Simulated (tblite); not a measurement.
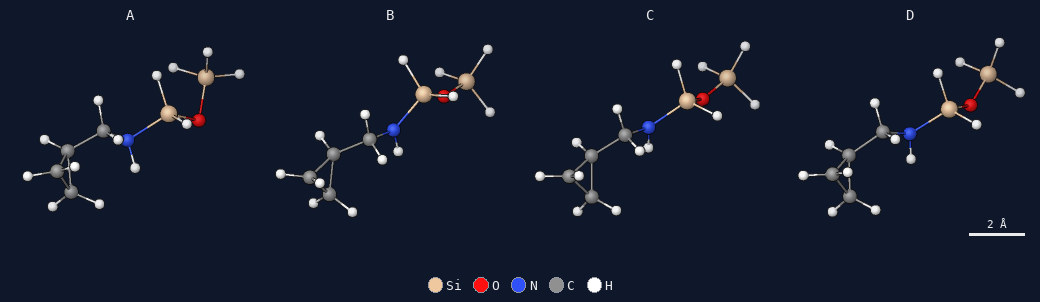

4 geometries from one relaxation of C4H13NOSi2, in shuffled order. Style: ball-and-stick. Shown from a free direction.

All numbers below come from tblite, GFN2-xTB geometry optimisation, gas phase. 

Put them in the order of the run, from the start to the converged end.

A, D, C, B. They are steps 0, 25, 82, 146, at +154.8 kJ/mol, +18.7 kJ/mol, +3.21 kJ/mol relative to the last. An H atom moves most after the best rigid fit: 1.43 Å. By element the largest moves are H 1.43 Å, O 1.07 Å, Si 0.84 Å, N 0.75 Å, C 0.69 Å. Some distances before and after: Si–Si 2.728 → 3.168 Å, O–Si 1.726 → 1.611 Å, O–Si 1.713 → 1.620 Å, N–Si 1.799 → 1.708 Å. Among the angles between lasting bonds that change: Si–O–Si 105.0° → 157.4°, Si–N–C 106.0° → 124.2°, Si–N–H 106.2° → 119.4°. Among other motions, torsion angles change about O–Si by about 35°, C–C by about 25°. Over 146 geometry steps the energy falls by 154.8 kJ/mol. The run took 1.3 s on 1 thread of Arm Neoverse V1, on a shared host.
